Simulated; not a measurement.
# Ionisation energy of honeycomb AlP monolayer

Honeycomb AlP monolayer between vacuum on both sides (PBE-D3(BJ), 12 × 12 k-points in the plane). The curve is the electrostatic potential energy of an electron, averaged over planes parallel to the surface; zero is the valence edge.

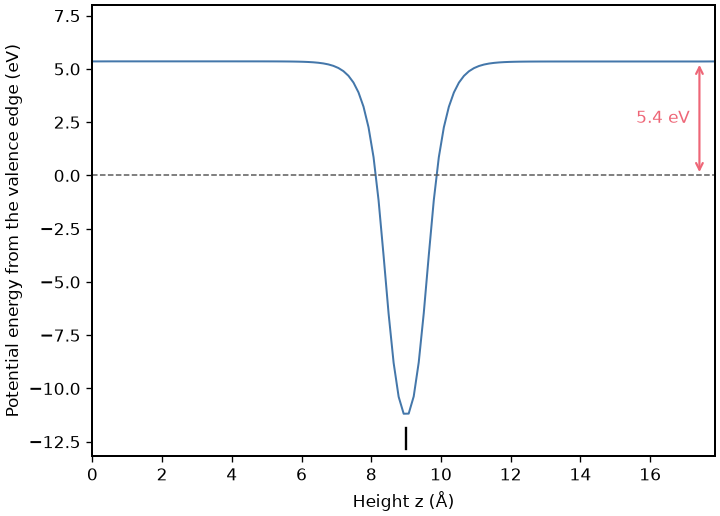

Away from the layers the potential is flat, and its height above the valence edge is the ionisation energy: 5.4 eV on both faces. The ticks at the foot mark the one atomic layers, 0.0 Å from the first to the last. Near the atoms the curve depends on how their cores are smoothed; only its flat parts count here. PBE puts the valence edge too high as a rule, so measured ionisation energies tend to be larger. The sheet is a model: the run doesn't tell whether it can be made.

Unless a measurement is named, the values are calculated.

The run (SCF, bands and DOS, PBE-D3(BJ), AlP, 2 atoms, k-mesh 12×12×1, cutoff 420 eV) took 5.5 s on 2 threads of Arm Neoverse V1, shared host.
